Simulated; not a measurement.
# From PBEsol to G0W0: AsP (buckled honeycomb monolayer), part 2 of 2

Aim: the quasiparticle gap of AsP (buckled honeycomb monolayer), starting from PBEsol.

PBEsol, then G0W0 on it, plane waves, PAW. Known limits of the many-body steps: finite bands, screening cutoff and k mesh; no spin-orbit coupling in G0W0; screening cutoff under 40 eV in some runs; crude mesh.

So far. Step 3 (The PBEsol band structure): Over mesh and path the gap is 1.678 eV, from k = Γ to k = (0.000, 0.333, 0.000). The least direct gap found is 2.149 eV, at k = (0.300, 0.000, 0.000). The program's warnings for this run: xc potential rough in thin density.

In doubt: masses and optical values from hybrid runs of this build are listed as unsure (in some of the runs), which bears on the screening that GW takes from such a start.

## (4) The quasiparticle correction

G0W0 replaces the xc potential by a self-energy built once from the orbitals of the start. Levels are corrected in the window of bands that the input names, at points of the mesh.

This step: G0W0 on PBEsol, plane waves, PAW; PAW set soft_1.

Contents of input.yaml:

```yaml
crystal:
  lattice:
    - [3.4011980971, 0.0, 0.0]
    - [-1.7005990485, 2.9455239554, 0.0]
    - [0.0, 0.0, 25.8]
  atoms:
    - { symbol: P, position: [0.3333333333, 0.6666666667, 0.4744223159] }
    - { symbol: As, position: [0.6666666667, 0.3333333333, 0.5255776841] }
  periodic: [true, true, false]
kpoints:
  mp_grid: { grid: [6, 6, 1] }
hamiltonian:
  xc: pbesol
  pseudopotentials: { kind: paw, paw: { folder: soft_1 }, xc_functional: pbe }
scf:
  occupations: { method: fixed }
  convergence: { dr2_threshold: 1.0e-10 }
gw:
  n_empty_bands: 501
  ecut_chi: 90.0
  qp_bands: [v2, c2]
  qp_kpoints: band_edges
  screening: { model: contour_deformation }
```

Launch:

```bash
$ dft run input.yaml --threads 4 --pin off --max-ram 17510MiB --backend cpu --events-out ev --progress --plain --runs-dir out
```

Numbers of over 12 decimals in the logs are rounded to 6 here.

The log of the run:

```text
[...]
Crystal: 2 atoms, lattice volume = 258.472 Å³
Basis set: ecut = 420 eV, 5091 PW (Γ)
Bands: 14, of which v1, the nominal top of the filled ones, is band 10 counted from 1 (9 counted from 0)
Symmetry: 6 space group operations
[...]
k-points: 7 of 36 (time reversal used)
[...]
SCF iter  12: F=-5552.786890 eV  HF=-5552.786890 eV  |F-HF|=2.27e-11  |Δ(HF+E_count)|=  5.37e-11  Δρ=3.11e-8  dr2=2.22e-11  ethr=1.00e-12  ⟨swp⟩=12.6  Hψ=680  notcnv=0
SCF 1 converged in 12 iterations: F = -5552.786890 eV  dr2 = 2.22e-11
[...]
G₀W₀ screening: q 1/7
[... further progress lines ...]
SCF converged after 12 iterations
Free energy (F): -5552.786890 eV
[...]
Internal energy: -5552.786890 eV  (E = F + TS)
E sigma→0 (E₀):  -5552.786890 eV
Fermi energy:    -5.702787 eV
[...]
--- Band table (eV; the first three rows and the last of 7) ---
  k-point 0: bands = [... 6 lower, -12.5692, -6.3483, -5.7028, -5.7028, -2.8130, -1.9221, -1.9221, -0.6891]
  k-point 1: bands = [... 6 lower, -12.4099, -8.1658, -6.4625, -6.1364, -3.1226, -1.1341 (-1.1341°), -0.8380, -0.1150]
  k-point 2: bands = [... 6 lower, -13.1472, -9.7482, -7.4391, -6.3118, -4.0253, -1.7660, -0.6995, 0.9998]
  k-point 6: bands = [... 6 lower, -15.2553, -10.7404, -7.7266, -7.6505, -3.7905, -0.7656, -0.6282, 2.5368]
  ° read free of the cell's end (the report's vacuum.weakly_bound_levels)
--- G₀W₀: contour deformation, 6 samples at zero and on the imaginary axis and 2 off it, 36 q-points, 501 empty bands' worth ---
  eigenvalues of the whole cell's RPA ε∞ on this k-mesh (on a slab, of 1 + 4πα/V) = 1.1409, 3.4809, 3.4809; static W/v taken at q = 0 is 0.510652
  gw.qp_kpoints: band_edges: 7 of 7 stored k-points solved, in 1 pass; an edge of the gap read off the rows below is read off those points alone
    ik  band        ε_KS         Σx   Σc(E_QP)       V_xc       Z   E_QP_lin       E_QP  E_QP is
     0     9     -5.7028   -16.5820     0.8662   -15.1834  0.7383    -6.2412    -6.2352  root
     0    10     -5.7028   -16.5820     0.8662   -15.1834  0.7383    -6.2412    -6.2352  root
     0    11     -2.8130    -9.8279    -4.0180   -14.5615  0.7476    -2.0836    -2.0975  root
     0    12     -1.9221    -9.3387    -4.2236   -14.2018  0.7129    -1.2726    -1.2827  root
     1     9     -6.4625   -16.4303     1.1078   -14.7706  0.7322    -7.0221    -7.0144  root
     1    10     -6.1364   -14.1416     1.4100   -11.9859  0.7205    -6.9001    -6.8821  root
     1    11     -3.1226    -9.0609    -3.7562   -13.4235  0.7380    -2.5053    -2.5161  root
     1    12     -1.1341    -9.4624    -4.5383   -14.6310  0.6970    -0.4938    -0.5039  root
     2     9     -7.4391   -16.5610     1.5402   -14.4357  0.7214    -8.0369    -8.0243  root
     2    10     -6.3118   -15.4330     1.3591   -13.4095  0.7174    -6.9898    -6.9762  root
     2    11     -4.0253    -8.2383    -3.3517   -12.0939  0.7496    -3.5157    -3.5213  root
     2    12     -1.7660    -6.7429    -4.0406   -11.2725  0.7317    -1.2662    -1.2770  root
     3     9     -7.8086   -16.6408     1.7047   -14.3359  0.7164    -8.4187    -8.4088  root
     3    10     -7.3118   -15.1891     1.6905   -12.8579  0.6984    -7.9737    -7.9525  root
     3    11     -3.7577    -8.3135    -3.6405   -12.4985  0.7484    -3.2061    -3.2132  root
     3    12     -2.4799    -7.3158    -3.5649   -11.3244  0.7295    -2.0356    -2.0363  root
     4     9     -8.2632   -15.9985     1.6927   -13.7386  0.7202    -8.8475    -8.8303  root
     4    10     -6.0052   -15.0486     1.3250   -13.0223  0.7217    -6.7206    -6.7065  root
     4    11     -2.6445    -8.3044    -3.6309   -12.4542  0.7311    -2.1229    -2.1257  root
     4    12     -1.8219    -8.6552    -4.1855   -13.4391  0.7130    -1.2129    -1.2234  root
     5     9     -8.7230   -15.9455     2.3191   -13.0082  0.6816    -9.3511    -9.3412  root
     5    10     -6.8185   -15.6671     1.5507   -13.4643  0.7103    -7.4871    -7.4705  root
     5    11     -2.9449    -7.7403    -3.5601   -11.7921  0.7355    -2.4454    -2.4533  root
     5    12     -1.9046    -7.8483    -4.0274   -12.4081  0.7267    -1.3601    -1.3723  root
     6     9     -7.7266   -16.0877     1.8849   -13.5692  0.7006    -8.3806    -8.3602  root
     6    10     -7.6505   -15.9848     2.0688   -13.2729  0.6828    -8.3089    -8.2936  root
     6    11     -3.7905    -7.4135    -3.3764   -11.2859  0.7439    -3.2888    -3.2945  root
     6    12     -0.7656    -7.2631    -4.2779   -12.0243  0.7250    -0.2699    -0.2823  root
```

The job ended after 3.4 min (4 threads of Arm Neoverse V1, shared host; peak memory 4.3 GiB).

Numbers from this step:

```yaml
bands_summed: 511
plane_waves_in_the_screening_matrix: 513
q_points_in_the_mesh: 36
g0w0_gap_over_the_corrected_points: 2.714 eV
k_of_the_valence_top: 0, 0, 0
k_of_the_conduction_bottom: 0, 0.3333, 0
starting_gap_on_the_mesh: 1.678 eV
z_at_the_valence_top: 0.7383
z_at_the_conduction_bottom: 0.7496
least_direct_g0w0_gap_over_the_corrected_points: 3.455 eV
```

Over all 7 irreducible mesh points the G0W0 gap is 2.714 eV, from k = Γ to k = (0.000, 0.333, 0.000). The PBEsol gap of this run on the mesh is 1.678 eV. The two states that bound the G0W0 gap lie that far apart at the start, so the correction of the gap is 2.714 − 1.678 = +1.036 eV.

Labels follow the order of the start: v1 is the top filled band, c1 the lowest empty one; levels that stay degenerate share a row, the window can cut a multiplet, doubted levels are not marked in this list, bands outside the window were not corrected, and the list may be a part of the corrected levels. Levels before and after the correction, in eV, zero at the valence-band top of each column:

```
           conduction bottom  valence top
Kohn-Sham               1.68         0.00
     G0W0               2.71         0.00
```

```
                    level  occupation  energy (eV)
Kohn-Sham         Γ v2-v1           2        0.000
Kohn-Sham            Γ c1           0        2.890
Kohn-Sham            Γ c2           0        3.781
Kohn-Sham  (0 0.333 0) v2           2       -1.736
Kohn-Sham  (0 0.333 0) v1           2       -0.609
Kohn-Sham  (0 0.333 0) c1           0        1.678
Kohn-Sham  (0 0.333 0) c2           0        3.937
     G0W0         Γ v2-v1           2        0.000
     G0W0            Γ c1           0        4.138
     G0W0            Γ c2           0        4.952
     G0W0  (0 0.333 0) v2           2       -1.789
     G0W0  (0 0.333 0) v1           2       -0.741
     G0W0  (0 0.333 0) c1           0        2.714
     G0W0  (0 0.333 0) c2           0        4.958
```

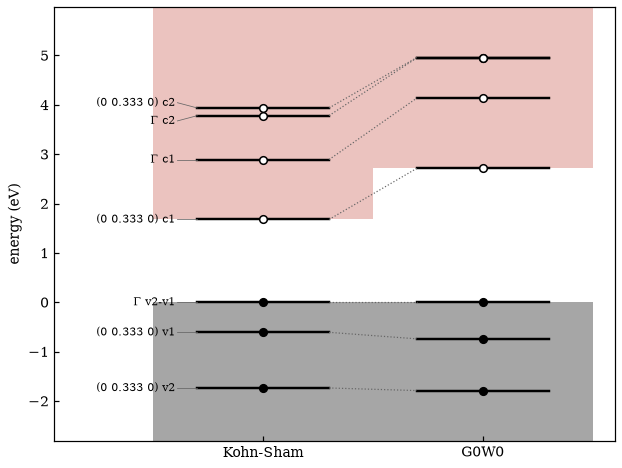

Levels before and after the correction. Shaded: valence and conduction bands. Filled marks are occupied levels, open marks empty ones.

The parts of the quasiparticle energy for the two states that bound the G0W0 gap, in eV on the run's own scale (QP = start + Σx + Σc − Vxc, with Σc at the quasiparticle energy):

```
             edge                      k  band   start       Σx      Σc      Vxc      Z      QP
      valence top                      Γ     9  −5.703  −16.582   0.866  −15.183  0.738  −6.235
conduction bottom  (0.000, 0.333, 0.000)    11  −4.025   −8.238  −3.352  −12.094  0.750  −3.521
```

## (5) Spin-orbit coupling

This run has two-component orbitals with spin-orbit coupling.

This step: DFT, PBEsol with spin-orbit coupling, plane waves, PAW; PAW set soft_1.

Contents of input.yaml:

```yaml
crystal:
  lattice:
    - [3.4011980971, 0.0, 0.0]
    - [-1.7005990485, 2.9455239554, 0.0]
    - [0.0, 0.0, 25.8]
  atoms:
    - { symbol: P, position: [0.3333333333, 0.6666666667, 0.4744223159] }
    - { symbol: As, position: [0.6666666667, 0.3333333333, 0.5255776841] }
  periodic: [true, true, false]
kpoints:
  mp_grid: { grid: [9, 9, 1] }
  band_path:
    path:
      - [0, 0, 0]
      - [0.5, 0, 0]
      - [0.3333333333333, 0.3333333333333, 0]
      - [0, 0, 0]
    npoints: 10
hamiltonian:
  xc: pbesol
  pseudopotentials: { kind: paw_fr, paw: { folder: soft_1 }, xc_functional: pbe }
scf:
  occupations: { method: fixed }
  n_extra_bands: 8
magnetization:
  noncollinear: true
  spin_orbit: true
output:
  eigenvalues: true
  forces: true
  stress: true
  write_density: true
  write_potential: true
  elf: true
  volumetric_format: npy
```

The log of the run:

```text
[...]
non-collinear run that drives no moment, with spin-orbit: no starting moment large enough to seed its density (crystal.atoms[].spin), no starting occupations that ask for one, no magnetisation constraint and no magnetic field, so the semilocal B_xc is pinned to zero
Crystal: 2 atoms, lattice volume = 258.472 Å³
Basis set: ecut = 420 eV, 5091 PW (Γ), exchange–correlation on 48×48×360 points (8 copies of the dense FFT grid, shifted against one another)
Bands: 28, of which v1, the nominal top of the filled ones, is band 20 counted from 1 (19 counted from 0)
Symmetry: 6 space group operations + 6 with time reversal
[...]
k-points: 12 of 81 (time reversal used)
Projection manifold: j_resolved (fully-relativistic pseudo-atomic orbitals)
[...]
SCF iter  10: F=-5552.935067 eV  HF=-5552.935067 eV  |F-HF|=8.23e-9  |Δ(HF+E_count)|=   2.17e-8  Δρ=7.73e-7  dr2=8.99e-9  dr2_m=0.00e0 (ungated)  ethr=5.00e-10  |M|=0.00e0 ∫|m|=0.00e0 μB  |m|>n=0.0e0 m-floor=0.0e0 τ_xc=0.0e0  ⟨swp⟩=11.2  Hψ=2142  notcnv=0
SCF 1 converged in 10 iterations: F = -5552.935067 eV  dr2 = 8.99e-9
[...]
SCF converged after 10 iterations
Magnetization: |M| = 0.0000 μB,  M = (+0.0000, +0.0000, +0.0000) μB
Absolute magnetization: 0.0000 μB (∫|m|)
  site 0: m = (+0.0000, +0.0000, +0.0000) μB, |m| = 0.0000 μB  (R = 0.98 Å)
  site 1: m = (+0.0000, +0.0000, +0.0000) μB, |m| = 0.0000 μB  (R = 0.98 Å)
Free energy (F): -5552.935067 eV
[...]
Internal energy: -5552.935067 eV  (E = F + TS)
E sigma→0 (E₀):  -5552.935067 eV
Fermi energy:    -5.647749 eV
[...]
--- Forces (eV/Å), atoms counted from 1 ---
  atom   1  P      0.00000000     0.00000000     0.00089651
  atom   2  As    -0.00000000    -0.00000000    -0.00090496
  max |Σ_I F_I| component: 8.45e-6 eV/Å
--- 2D stress c σ (N/m, compression-positive) ---
        0.015410      -0.000000       0.000000
        0.000000       0.015410       0.000000
        0.000000       0.000000       0.000000
  P = ½ c Tr σ = 0.0154 N/m
--- Band table (eV; the first three rows and the last of 12) ---
  k-point 0: bands = [... 16 lower, -5.7812, -5.7812, -5.6477, -5.6477, -2.8290, -2.8290, -2.0084 (-2.0084°), -2.0084 (-2.0084°), ... 4 higher]
  k-point 1: bands = [... 16 lower, -6.2779, -6.2637, -6.0949, -6.0944, -2.6773, -2.6600, -1.5491 (-1.5491°), -1.4995 (-1.4995°), ... 4 higher]
  k-point 2: bands = [... 16 lower, -6.8541, -6.8481, -6.0713, -6.0419, -3.6201, -3.5925, -0.9301 (-0.9301°), -0.8812 (-0.8811°), ... 4 higher]
  k-point 11: bands = [... 16 lower, -7.7719, -7.7317, -7.6676, -7.6342, -3.8310, -3.7743, -0.8254, -0.7404, ... 4 higher]
  ° read free of the cell's end (the report's vacuum.weakly_bound_levels)
```

It took 16 s on 4 threads; peak memory 0.99 GiB; 60 s of CPU time.

This step gave:

- filled bands: 20
- gap: 1.588 eV
- valence top at: Γ
- conduction bottom at: k = (0.000, 0.333, 0.000)
- least direct gap: 2.101 eV
- cell height: 25.80 Å
- thickness between outer atoms: 1.320 Å
- ionisation potential (top face): 5.414 eV
- electron affinity (top face): 3.826 eV

Over mesh and path the gap is 1.588 eV, from k = Γ to k = (0.000, 0.333, 0.000). The least direct gap found is 2.101 eV, at k = (0.300, 0.000, 0.000). PBEsol+SOC against PBEsol: 1.588 − 1.678 = −0.090 eV. The runs also differ in mesh (6×6×1 and 9×9×1), so how much of this comes from spin-orbit coupling alone is not known.

## (6) Side by side

Each gap is the least one over the points named; times are wall times on shared hosts, not benchmarks. A G0W0 time includes the run's own self-consistent start. Rows marked * are further runs, not shown as steps, whose inputs differ from the G0W0 step on the same start in the columns given; solver thresholds can differ too.

```
       level   mesh       files, cutoff  bands summed, screening                            points  gap (eV)  valence top      conduction bottom  least direct gap (eV)     time
      PBEsol  6×6×1  soft_1 PAW, 420 eV                        -                     mesh and path     1.678            Γ  (0.000, 0.333, 0.000)                  2.149    2.2 s
  PBEsol+SOC  9×9×1  soft_1 PAW, 420 eV                        -                     mesh and path     1.588            Γ  (0.000, 0.333, 0.000)                  2.101     16 s
G0W0@PBEsol*  6×6×1  soft_1 PAW, 420 eV                92, 27 eV     all 7 irreducible mesh points     2.419            Γ  (0.000, 0.333, 0.000)                  3.310     12 s
G0W0@PBEsol*  6×6×1  soft_1 PAW, 420 eV               242, 54 eV     all 7 irreducible mesh points     2.560            Γ  (0.000, 0.333, 0.000)                  3.371     46 s
 G0W0@PBEsol  6×6×1  soft_1 PAW, 420 eV               511, 90 eV     all 7 irreducible mesh points     2.714            Γ  (0.000, 0.333, 0.000)                  3.455  3.4 min
G0W0@PBEsol*  6×6×1  soft_1 PAW, 420 eV              930, 135 eV     all 7 irreducible mesh points     2.775            Γ  (0.000, 0.333, 0.000)                  3.480   15 min
G0W0@PBEsol*  9×9×1  soft_1 PAW, 420 eV               242, 54 eV  11 of 12 irreducible mesh points     2.623            Γ  (0.000, 0.333, 0.000)                  3.450  2.3 min
G0W0@PBEsol*  3×3×1  soft_1 PAW, 420 eV               242, 54 eV     all 3 irreducible mesh points     2.188            Γ  (0.000, 0.333, 0.000)                  2.951     12 s
```

## (7) Outcome

* PBEsol gap over mesh and path: 1.678 eV, from k = Γ to k = (0.000, 0.333, 0.000)
* G0W0@PBEsol gap over all 7 irreducible mesh points: 2.714 eV, from k = Γ to k = (0.000, 0.333, 0.000)
* PBEsol+SOC gap over mesh and path: 1.588 eV
* estimated limit in bands and cutoff, on this mesh: 2.849 eV
* GW settings: 6×6×1 mesh, 501 empty bands, screening to 90 eV, PAW set soft_1 files
* known limits: finite bands, screening cutoff and k mesh; no spin-orbit coupling in G0W0; screening cutoff under 40 eV in some runs; crude mesh

**Reading.** Over all 7 irreducible mesh points the G0W0 gap is 2.714 eV, from k = Γ to k = (0.000, 0.333, 0.000). The PBEsol gap of this run on the mesh is 1.678 eV. The two states that bound the G0W0 gap lie that far apart at the start, so the correction of the gap is 2.714 − 1.678 = +1.036 eV. The valence state moves by −6.235 − (−5.703) = −0.532 eV and the conduction state by −3.521 − (−4.025) = +0.504 eV, on the run's own scale; with 92 bands the edge states move by +0.156 and +0.898 eV, so the split between the edges depends on the bands and cutoff. Both edges that PBEsol shows over mesh and path lie at k points where levels were corrected. Levels at other points were not corrected, so a lower G0W0 gap elsewhere in the zone is not ruled out. From 92 bands and 27 eV to 930 bands and 135 eV the gap moves by 2.775 − 2.419 = +0.356 eV (rung by rung 2.419, 2.560, 2.714, 2.775 eV); bands and screening cutoff rise together, so their parts are not told apart. A line in one over the bands through the two highest rungs gives 2.775 + (2.775 − 2.714) × 511 / (930 − 511) = 2.849 eV, and through the pair below 2.714 + (2.714 − 2.560) × 242 / (511 − 242) = 2.853 eV. The two agree within 0.03 eV and the same two states bound the gap in each rung, so 2.849 eV is taken as an estimate of the limit on this mesh. With the 9×9×1 mesh in place of the 6×6×1 mesh and all else as in the G0W0@PBEsol row with 242 bands, the gap differs by 2.623 − 2.560 = +0.063 eV, and that of the start by 1.681 − 1.678 = +0.003 eV. With the 3×3×1 mesh in place of the 6×6×1 mesh and all else as in the G0W0@PBEsol row with 242 bands, the gap differs by 2.188 − 2.560 = −0.372 eV, and that of the start by 1.635 − 1.678 = −0.043 eV. G0W0 on other starts in this series, not shown as steps and not all at these settings: 3.030 eV on HSE06 (6×6×1, soft_1 PAW, 242 bands, 54 eV). PBEsol+SOC against PBEsol: 1.588 − 1.678 = −0.090 eV. The runs also differ in mesh (6×6×1 and 9×9×1), so how much of this comes from spin-orbit coupling alone is not known. What spin-orbit coupling does to the G0W0 levels was not computed, so no sum with the G0W0 gap is formed. The G0W0 runs are scalar-relativistic. G0W0 is shown with one set of atomic data (soft_1 PAW), so the error from the files is not known here. A screening cutoff under 40 eV is crude: G0W0@PBEsol with 92 bands at 27 eV. The 3×3×1 mesh is crude for this cell: the images of its supercell lie only 10 Å apart.

[Paths, hosts, dates, memory and timing lines, banners, echoed tables and standing remarks are left out of the program output.]

[Logs are printed without paths, hosts, clocks, repeated set-up lines and the standing remarks that a program may print on its own settings, such as how far it seeks lower states.]

[Runs of the session that timed out or met a known fault of the program may be left out.]

[Cells called generated may have been cut or substituted from an entry of the Crystallography Open Database or the Materials Project.]

[Hosts, paths, dates, database ids (printed as entryN), source tags and the programs' standing remarks are cut or masked in the printed files.]
